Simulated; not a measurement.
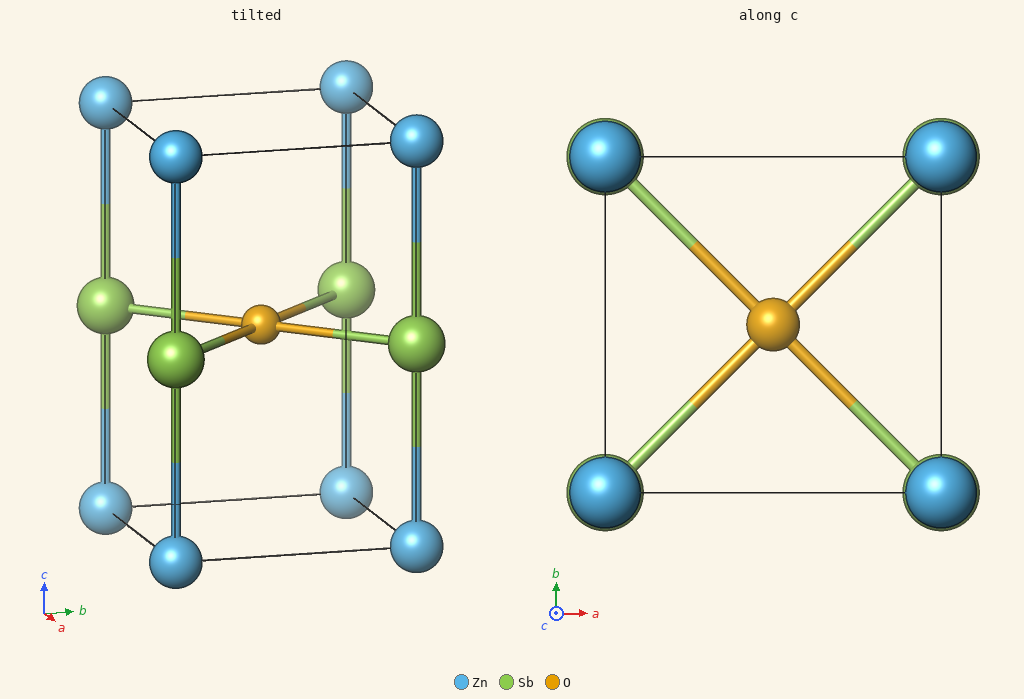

The crystal in a ball-and-stick representation, seen slightly off an axis and along the c axis. Thin lines show the conventional unit cell, with boundary atoms drawn in all their periodic places. Cell: a = 3.32 Å, b = 3.32 Å, c = 5.50 Å, α = 90.00°, β = 90.00°, γ = 90.00°.

The model was built from a random cell made by a generator, so it need not be a real form of the compound. Earlier steps of the study may have refined or changed the cell and positions. It went into a calculation with the program.

Caption:

Answer. This is ZnSbO. The atoms follow space group P4/mmm (No. 123); the Bravais lattice is primitive tetragonal. Atoms per cell: 3 (1 Zn, 1 Sb, 1 O). Coordination numbers (contacts within bonding distance): Zn 2, Sb 6 and O 4.

Run with an electronic-structure code, DFT PBE, scalar-relativistic, plane waves, PAW and these settings: an energy cutoff of 420 eV, a 14×14×8 k-point mesh, Gaussian smearing of 0.1 eV, no spin polarisation.

Is it conducting or gapped at this level?

Answer. A metal: bands cross the Fermi level.

What are the atomic charges by Bader's partition?

Answer. Zn +0.12 e; Sb +1.09 e; O -1.21 e.

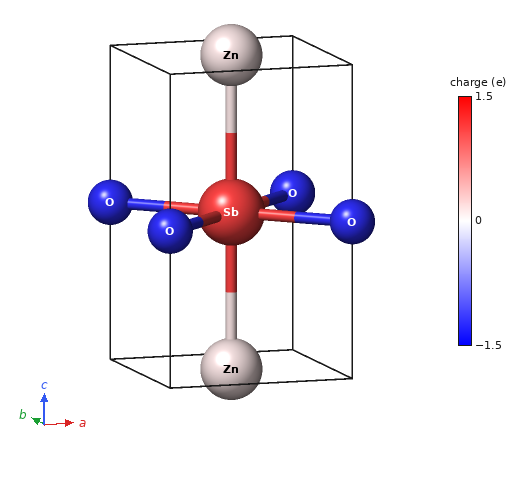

The atoms coloured by those charges. The run's cell of 3 atoms is drawn, so axes and origin can differ from the first picture.

Is the structure relaxed at this level of theory?

Answer. Yes. All forces vanish to within 0.01 eV/Å. The pressure is 0.0 GPa, close to zero.

The PBE single point behind this (3 atoms in its input) took 59 s (wall time) on one thread of Intel Xeon at 2.7 GHz, with a peak memory of 0.56 GiB. Launch command: `dft run input.yaml --threads 1 --pin off --max-ram 2560MiB --backend cpu --events-out ev --progress --plain --runs-dir out`. The host was shared with other jobs. The program was a development build.
